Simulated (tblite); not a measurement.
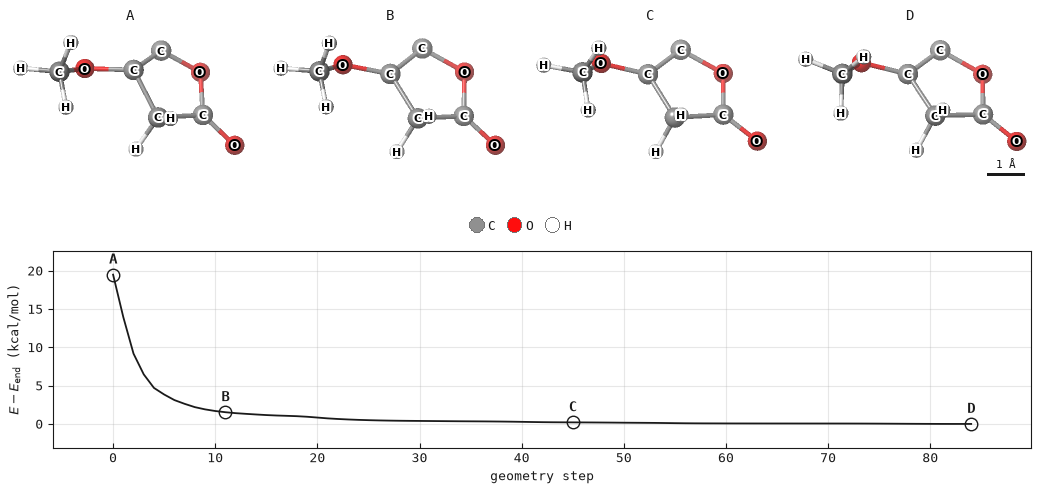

Frames of a relaxation of C₅H₅O₃ (multiplicity 2), marked on the history of the run. The picture is a ball-and-stick view, seen at a tilt.

All numbers below come from tblite 0.8.0, GFN2-xTB geometry optimisation, gas phase. 

### What happens along the run?

The largest move after the best rigid fit is that of an H atom, 0.56 Å. By element the largest moves are H 0.56 Å, C 0.45 Å, O 0.32 Å. Some distances before and after: C–C 1.303 → 1.344 Å, C–C 1.560 → 1.522 Å, C–O 1.314 → 1.350 Å, C–O 1.387 → 1.359 Å. Among the angles between lasting bonds that change: O–C–C 117.7° → 128.3°, C–C–O 122.1° → 113.0°, C–O–C 110.8° → 117.4°. The energy falls by 19.5 kcal/mol in 84 geometry steps. Cost: 0.45 s on 1 thread of Arm Neoverse V1 (shared host). From step 0 to 11: a C atom moves most (0.32 Å), energy −18.0 kcal/mol. From step 11 to 45: an O atom moves most (0.30 Å), energy −1.32 kcal/mol. From step 45 to 84: H atoms move most (0.28 Å), energy −0.21 kcal/mol.

```
step  E − E(0), kcal/mol
   0                0.00
   1               -5.55
   2              -10.32
   3              -13.02
   4              -14.79
   5              -15.65
   6              -16.37
   7              -16.87
   8              -17.30
   9              -17.59
  10              -17.80
  14              -18.26
  18              -18.48
  22              -18.84
  26              -19.03
  29              -19.09
  33              -19.13
  37              -19.17
  41              -19.24
  45              -19.29
  49              -19.32
  53              -19.36
  57              -19.41
  61              -19.43
  65              -19.43
  68              -19.43
  72              -19.44
  76              -19.46
  80              -19.48
  84              -19.49
```
